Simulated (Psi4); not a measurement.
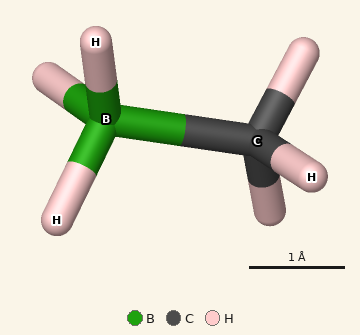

*The structure as given in the input (stick view, seen at a tilt).*

**CH6B (charge −1): field calculation (part 1 of 2)**

System: CH6B, charge −1.
Method: DLPNO-CCSD(T0)/pcSseg-1, RHF, in an applied electric field (Psi4 1.11).

The geometry comes from this level: GFN2-xTB.

Input (ch6b.py):
```python
import psi4

psi4.set_memory('1600 MB')
psi4.set_num_threads(1)
psi4.set_output_file('ch6b.out', False)

mol = psi4.geometry("""
-1 1
B     -0.002120     0.003030    -0.820260
C      0.002160    -0.002850     0.828840
H     -1.010180     0.041900     1.245300
H      0.550190     0.849940     1.244930
H      0.469650    -0.905360     1.238890
H      1.151450    -0.035240    -1.249110
H     -0.546150     1.024230    -1.240270
H     -0.615010    -0.975650    -1.248310
units angstrom
symmetry c1
no_reorient
no_com
""")

psi4.set_options({
    'basis': 'pcSseg-1',
    'reference': 'rhf',
    'freeze_core': True,
    'pno_convergence': 'normal',
    'scf_type': 'df',
    'perturb_h': True,
    'perturb_with': 'dipole',
    'perturb_dipole': [-0.001, -0.0, -0.0],
})

e_tot, wfn = psi4.energy("dlpno-ccsd(t0)", molecule=mol, return_wfn=True)
print('E =', round(e_tot, 9))
```

Command:
```bash
python ch6b.py
```

What the program printed:
```
Psi4 1.11 release

   => Loading Basis Set <=

    Name: PCSSEG-1
    Role: ORBITAL
    Keyword: BASIS

         ---------------------------------------------------------
                                   SCF
                              RHF Reference
                        1 Threads,   1525 MiB Core
         ---------------------------------------------------------

  ==> Geometry <==

    Molecular point group: c1
    Full point group: C1

    Geometry (in Angstrom), charge = -1, multiplicity = 1:

       Center              X                  Y                   Z               Mass
    ------------   -----------------  -----------------  -----------------  -----------------
         B           -0.002120000000     0.003030000000    -0.820260000000    11.009305360000
         C            0.002160000000    -0.002850000000     0.828840000000    12.000000000000
         H           -1.010180000000     0.041900000000     1.245300000000     1.007825032230
         H            0.550190000000     0.849940000000     1.244930000000     1.007825032230
         H            0.469650000000    -0.905360000000     1.238890000000     1.007825032230
         H            1.151450000000    -0.035240000000    -1.249110000000     1.007825032230
         H           -0.546150000000     1.024230000000    -1.240270000000     1.007825032230
         H           -0.615010000000    -0.975650000000    -1.248310000000     1.007825032230

  Running in c1 symmetry.

  Rotational constants: A =      2.35854  B =      0.58963  C =      0.58962 [cm^-1]
  Rotational constants: A =  70707.14638  B =  17676.77882  C =  17676.48693 [MHz]
  Nuclear repulsion =   35.575076904773510

  Charge       = -1
  Multiplicity = 1
  Electrons    = 18
  Nalpha       = 9
  Nbeta        = 9

  ==> Algorithm <==

  SCF Algorithm Type is DF.
  DIIS enabled.
  MOM disabled.
  Fractional occupation disabled.
  Guess Type is SAD.
  Energy threshold   = 1.00e-08
  Density threshold  = 1.00e-08
  Integral threshold = 1.00e-12

  ==> Primary Basis <==

  Basis Set: PCSSEG-1
    Blend: PCSSEG-1
    Number of shells: 32
    Number of basis functions: 64
    Number of Cartesian functions: 66
    Spherical Harmonics?: true
    Max angular momentum: 2

   => Loading Basis Set <=

    Name: (PCSSEG-1 AUX)
    Role: JKFIT
    Keyword: DF_BASIS_SCF

  ==> Integral Setup <==

  DFHelper Memory: AOs need 0.009 GiB; user supplied 1.118 GiB.
  SCF_SUBTYPE=INCORE selected. In-core MEM_DF algorithm will be used.
  Using in-core AOs.

  ==> MemDFJK: Density-Fitted J/K Matrices <==

    J tasked:                   Yes
    K tasked:                   Yes
    wK tasked:                   No
    Memory [MiB]:              1144
    Algorithm:                 Core
    Schwarz Cutoff:           1E-12
    Mask sparsity (%):       0.0000
    Fitting Condition:        1E-10

   => Auxiliary Basis Set <=

  Basis Set: (PCSSEG-1 AUX)
    Blend: DEF2-UNIVERSAL-JKFIT
    Number of shells: 86
    Number of basis functions: 258
    Number of Cartesian functions: 298
    Spherical Harmonics?: true
    Max angular momentum: 4

  Perturbing V by -0.001000 mu(x).
  Minimum eigenvalue in the overlap matrix is 6.2258701738E-03.
  Reciprocal condition number of the overlap matrix is 1.0883015596E-03.
    Using symmetric orthogonalization.

  ==> Pre-Iterations <==

  SCF Guess: Superposition of Atomic Densities via on-the-fly atomic UHF (no occupation information).

   -------------------------
    Irrep   Nso     Nmo
   -------------------------
     A         64      64
   -------------------------
    Total      64      64
   -------------------------

  ==> Iterations <==

                           Total Energy        Delta E     RMS |[F,P]|

   @DF-RHF iter SAD:   -65.19613831473231   -6.51961e+01   0.00000e+00
   @DF-RHF iter   1:   -65.84466485921477   -6.48527e-01   7.65178e-03 DIIS/ADIIS
   @DF-RHF iter   2:   -65.97407642079135   -1.29412e-01   3.60565e-03 DIIS/ADIIS
   @DF-RHF iter   3:   -66.00439110565887   -3.03147e-02   4.76689e-04 DIIS/ADIIS
   @DF-RHF iter   4:   -66.00552857832649   -1.13747e-03   1.34056e-04 DIIS/ADIIS
   @DF-RHF iter   5:   -66.00560110051681   -7.25222e-05   2.48071e-05 DIIS
   @DF-RHF iter   6:   -66.00560546508410   -4.36457e-06   4.41737e-06 DIIS
   @DF-RHF iter   7:   -66.00560559270207   -1.27618e-07   6.71320e-07 DIIS
   @DF-RHF iter   8:   -66.00560559574049   -3.03842e-09   1.72230e-07 DIIS
   @DF-RHF iter   9:   -66.00560559593561   -1.95115e-10   2.12244e-08 DIIS
   @DF-RHF iter  10:   -66.00560559593796   -2.35900e-12   3.70423e-09 DIIS
  Energy and wave function converged.

  ==> Post-Iterations <==

    Orbital Energies [Eh]
    ---------------------

    Doubly Occupied:

       1A    -10.975836     2A     -7.286835     3A     -0.714576
       4A     -0.435872     5A     -0.334614     6A     -0.334186
       7A     -0.196744     8A     -0.182048     9A     -0.181372

    Virtual:

      10A      0.349301    11A      0.407193    12A      0.409544
      13A      0.429756    14A      0.468994    15A      0.469611
      16A      0.469627    17A      0.603551    18A      0.603845
      19A      0.704028    20A      0.801307    21A      0.801917
      22A      0.977703    23A      1.049339    24A      1.049451
      25A      1.063043    26A      1.124753    27A      1.128919
      28A      1.129310    29A      1.157247    30A      1.539725
      31A      1.749735    32A      1.749811    33A      1.990151
      34A      1.990314    35A      2.060158    36A      2.162926
      37A      2.163175    38A      2.422792    39A      2.422938
      40A      2.430352    41A      2.442338    42A      2.454559
      43A      2.623694    44A      2.623993    45A      2.699578
      46A      2.699748    47A      2.906398    48A      2.964388
      49A      2.964494    50A      3.089627    51A      3.090390
      52A      3.090917    53A      3.168840    54A      3.304735
      55A      3.305025    56A      3.583980    57A      3.594553
      58A      3.646898    59A      3.647098    60A      4.046362
      61A      4.047280    62A      4.698029    63A      4.974509
      64A      4.975214

    Final Occupation by Irrep:
              A
    DOCC [     9 ]
    NA   [     9 ]
    NB   [     9 ]

  @DF-RHF Final Energy:   -66.00560559593796

   => Energetics <=

    Nuclear Repulsion Energy =             35.5750769047735105
    One-Electron Energy =                -161.8771969594106963
    Two-Electron Energy =                  60.2965144586992210
    Total Energy =                        -66.0056055959379648

Computation Completed

Properties will be evaluated at   0.000000,   0.000000,   0.000000 [a0]

Properties computed using the SCF density matrix

 Multipole Moments:

 ------------------------------------------------------------------------------------
     Multipole            Electronic (a.u.)      Nuclear  (a.u.)        Total (a.u.)
 ------------------------------------------------------------------------------------

 L = 1.  Multiply by 2.5417464519 to convert [e a0] to [Debye]
 Dipole X            :          0.0345635            0.0043653            0.0389288
 Dipole Y            :         -0.0002815           -0.0040251           -0.0043067
 Dipole Z            :         -0.2879069            1.6311549            1.3432480
 Magnitude           :                                                    1.3438189

 ------------------------------------------------------------------------------------

	total time  =          1 seconds =       0.02 minutes

  //>>>>>>>>>>>>>>>>>>>>>>>>>>>>>>>>>>>//
  //           DLPNO-CCSD(T)           //
  //<<<<<<<<<<<<<<<<<<<<<<<<<<<<<<<<<<<//

   => Loading Basis Set <=

    Name: (PCSSEG-1 AUX)
    Role: RIFIT
    Keyword: DF_BASIS_CC

   --------------------------------------------
                    DLPNO-CCSD
   --------------------------------------------

  DLPNO convergence set to NORMAL.

  Detailed DLPNO thresholds and cutoffs:
    T_CUT_PNO        = 3.3300e-07
    T_DIAG_SCALE     = 3.0000e-02
    T_CORE_SCALE     = 1.0000e-02
    T_CUT_TRACE      = 9.9000e-01
    T_CUT_ENERGY     = 9.9000e-01
    T_CUT_PAIRS      = 1.0000e-04
    T_CUT_PAIRS_MP2  = 1.0000e-06
    T_CUT_PRE        = 1.0000e-06
    T_CUT_DO_PRE     = 3.0000e-02
    T_CUT_MKN        = 1.0000e-03
    T_CUT_PNO_MP2    = 3.3300e-09
    T_CUT_TRACE_MP2  = 9.9900e-01
    T_CUT_ENERGY_MP2 = 9.9700e-01
    T_CUT_DO         = 1.0000e-02
    T_CUT_DO_IJ      = 1.0000e-05
    T_CUT_DO_UV      = 1.0000e-05
    T_CUT_CLMO       = 1.0000e-04
    T_CUT_CPAO       = 1.0000e-04
    S_CUT            = 1.0000e-08
    F_CUT            = 1.0000e-05
    INTS_TOL (AO)    = 1.0000e-10
    MIN_PNOS         =      5

  ==> Basis Set Information <==

   ----------------------------------------------
      NBF   NFRZC   NACT   NDOCC   NVIR   NAUX
   ----------------------------------------------
       64      2      7       9      55    180
   ----------------------------------------------

  ==> Boys Localizer <==

    Convergence =   1.000E-12
    Maxiter     =        1000

    Iteration                   Metric       Residual
    @Boys    0   1.7860340094651750E+01              -
    @Boys    1   3.7186813751391874E+01   1.082089E+00
    @Boys    2   4.3247829208213531E+01   1.629883E-01
    @Boys    3   4.3372323299179946E+01   2.878621E-03
    @Boys    4   4.3372685493165356E+01   8.350809E-06
    @Boys    5   4.3372687169794702E+01   3.865634E-08
    @Boys    6   4.3372687183286310E+01   3.110623E-10
    @Boys    7   4.3372687183403471E+01   2.701271E-12
    @Boys    8   4.3372687183404089E+01   1.425257E-14

    Boys Localizer converged.

  ==> Crude Prescreening (Determines Semicanonical-MP2 Pairs) <==

    T_CUT_MKN set to 1.000e-01
    T_CUT_DO  set to 2.000e-02

  ==> Forming Local MO Domains <==

    Auxiliary BFs per Local MO:
      Average =   66 AUX BFs (2 atoms)
      Min     =   62 AUX BFs (2 atoms)
      Max     =   96 AUX BFs (2 atoms)

    Projected AOs per Local MO:
      Average =   53 PAOs (5 atoms)
      Min     =   49 PAOs (5 atoms)
      Max     =   64 PAOs (8 atoms)

    Local MOs per Local MO:
      Average =    7 LMOs
      Min     =    7 LMOs
      Max     =    7 LMOs

    Screened 0 of 49 LMO pairs (0.00 %)
             0 pairs met overlap criteria
             7 pairs met energy criteria

    Screened LMO pair energy =  0.000000000000

  ==> Merging LMO Domains into LMO Pair Domains <==

    Auxiliary BFs per Local MO pair:
      Average =  100 AUX BFs (3 atoms)
      Min     =   62 AUX BFs (2 atoms)
      Max     =  124 AUX BFs (4 atoms)

    Local MOs per Local MO pair:
      Average =    7 LMOs
      Min     =    7 LMOs
      Max     =    7 LMOs
```

The Psi4 run behind this (8 atoms in its input) took 5.7 s on one thread of Intel Xeon 6975P-C (Granite Rapids). The host was shared with other jobs.
